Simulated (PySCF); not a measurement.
Single-point calculation of C2H5Cl (charge +1)

- system: C2H5Cl, charge +1, multiplicity 2
- method: RPA (PBE)/6-311+G**, UKS (PySCF 2.14.0)

The geometry is that of the parent species in another charge or spin state. The geometry comes from this level: PBE0-D4/def2-TZVP.

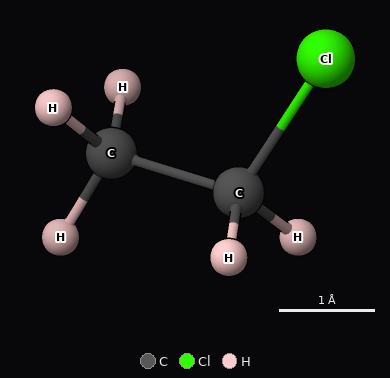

Fig. 1: The structure (ball-and-stick view, seen at a tilt). Bond lengths as drawn: C–C 1.51 Å, C–Cl 1.79 Å and C–H 1.09 Å.

## Summary

| quantity | value |
| --- | --- |
| outcome | converged |
| total energy | −538.506550 hartree |
| SCF energy | −538.761114 hartree |
| correlation energy | −0.760014 hartree |
| basis functions | 104 |
| ⟨S²⟩ | 0.751 |
| hardware | 1 thread of Arm Neoverse V2, 24 GiB of memory available, shared host |
| wall time | 39 s |
| peak memory | 0.55 GiB |

Further notes kept with the run: dipole of an ion depends on the origin.

## The input (run.py)
```python
from pyscf import gto, dft
from pyscf.gw.urpa import URPA

mol = gto.Mole()
mol.atom = 'mol.xyz'
mol.verbose = 3
mol.basis = '6-311+g**'
mol.spin = 1
mol.max_memory = 1860
mol.charge = 1
mol.build()

mf = dft.UKS(mol, xc='pbe')
mf.grids.level = 5
mf.conv_tol = 1e-10
mf.kernel()
if not mf.converged:
    mf = mf.newton().run(mf.mo_coeff, mf.mo_occ)

rpa = URPA(mf, frozen=7)
rpa.kernel()
e_exx = mf.to_hf().energy_tot(mf.make_rdm1())
etot = e_exx + rpa.e_corr
print('E(%s) = %.9f' % ('PBE', etot))
```

## File mol.xyz
```
8

C     -0.443010     0.585800    -0.310980
C      0.277050    -0.619150     0.237130
Cl     1.866810    -0.174460     0.923480
H     -1.409310     0.279580    -0.722170
H      0.135050     1.058950    -1.106120
H     -0.620590     1.325030     0.471490
H      0.475020    -1.361020    -0.535740
H     -0.281020    -1.094720     1.042920
```

Command:
```bash
OMP_NUM_THREADS=1 python run.py
```

## The program's output
```
WARN: HOMO -0.317540602366782 >= LUMO -0.317540602366794

converged SCF energy = -538.761113663257  <S^2> = 0.7513519  2S+1 = 2.0013514
E(URPA) = -538.50384685373  E_corr = -0.760013908190807  E_hf = -537.743832945539
E(PBE) = -538.506549932
```
